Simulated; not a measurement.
**BSiHCl (doublet): trial inputs and their diagnosis**

3 inputs are run for BSiHCl (doublet) as typed; the log has to tell whether the result can be used and what must change.

Computed with an electronic-structure code, Gaussian basis. Level: the settings change from run to run.

17 further runs of the same task are left out: 5 that didn't finish, 12 set aside as unsound or not needed. Runs told in other sessions of the task aren't counted.

### 1 The system

The geometry is a PBE0/def2-TZVP stationary point (not a proven minimum).

4 atoms, charge 0, spin multiplicity 2.

Atoms are counted from 1 here; the program's logs count them from 0.

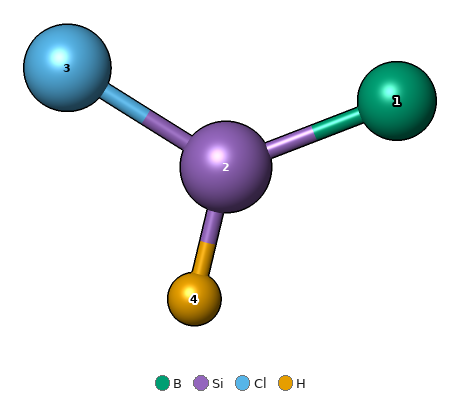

The geometry (boron teal, silicon purple, chlorine blue, hydrogen amber); atoms are numbered from 1 in the order of the file.

### 2 Try 1

Input file in.yaml:

```yaml
crystal:
  periodic: [false, false, false]
  atoms:
    - {symbol: B, position_ang: [0.000000, -0.774798, 2.297978]}
    - {symbol: Si, position_ang: [0.000000, 0.426352, 0.690864]}
    - {symbol: Cl, position_ang: [0.000000, -0.155923, -1.269218]}
    - {symbol: H, position_ang: [0.000000, 1.914765, 0.744971]}
basis:
  gaussian: {orbitals: 6-31G}
magnetization: {spin_polarized: false, initial_magnetization: 1}
correlation: {active_space: {window: {electrons: 3, orbitals: 3}, states: [{multiplicity: 2, weights: [0]}]}}
scf: {lower_state_search: off}
```

On the command line:

```console
> dft run in.yaml --threads 1 --pin off --events-out ev --progress --plain --max-ram 2393MiB
```

Standard output:

```text
Error: set 0 asks for 1 states and needs as many positive weights; it has [0.0]
```

Wall time 0.03 s (1 thread of Intel Xeon Platinum 8259CL at 2.50GHz, shared host).

Diagnosis: The run was refused. The list of states asked for (weights, spin or count) can't be met. To mend it, mend what the message names.

### 3 Try 2

Input file in.yaml:

```yaml
crystal:
  periodic: [false, false, false]
  atoms:
    - {symbol: B, position_ang: [0.000000, -0.774798, 2.297978]}
    - {symbol: Si, position_ang: [0.000000, 0.426352, 0.690864]}
    - {symbol: Cl, position_ang: [0.000000, -0.155923, -1.269218]}
    - {symbol: H, position_ang: [0.000000, 1.914765, 0.744971]}
basis:
  gaussian: {orbitals: 6-31G}
magnetization: {spin_polarized: false, initial_magnetization: 1}
correlation: {method: sc_nevpt2, electrons: outside_noble_gas}
output: {forces: true}
```

Same command.

Standard output:

```text
Error: this correlation method needs an active space: name one as the reference
```

It took 0.03 s on 1 thread of Intel Xeon Platinum 8259CL at 2.50GHz, shared host.

What is wrong: The run was refused. This method needs an active space and has none. Fix: add an active_space block.

### 4 Try 3

Input file in.yaml:

```yaml
crystal:
  periodic: [false, false, false]
  atoms:
    - {symbol: B, position_ang: [0.000000, -0.774798, 2.297978]}
    - {symbol: Si, position_ang: [0.000000, 0.426352, 0.690864]}
    - {symbol: Cl, position_ang: [0.000000, -0.155923, -1.269218]}
    - {symbol: H, position_ang: [0.000000, 1.914765, 0.744971]}
basis:
  gaussian: {orbitals: cc-pVDZ, point_charges: [{charge: -1.00, position_ang: [2.918, 0.434, -0.254]}]}
magnetization: {spin_polarized: false, initial_magnetization: 1}
correlation: {method: sc_nevpt2, electrons: valence, active_space: {window: {electrons: 3, orbitals: 3}, states: [{multiplicity: 2, weights: []}]}}
```

Launched as before.

Standard output:

```text
Error: set 0 has no weights, but each of its states needs one positive weight
```

It took 0.03 s on 1 thread of Intel Xeon Platinum 8259CL at 2.50GHz, shared host.

**Diagnosis.** The run was refused. The list of states asked for (weights, spin or count) can't be met. Fix: mend what the message names.

### 5 How the runs ended

```tsv
try	level	ended	cause	time
1	CASSCF(3,3)/6-31G	refused	the list of states asked for (weights, spin or count) can't be met	0.03 s
2	'sc_nevpt2'/6-31G	refused	this method needs an active space and has none	0.03 s
3	NEVPT2(3,3)/cc-pVDZ	refused	the list of states asked for (weights, spin or count) can't be met	0.03 s
```

3 refused.
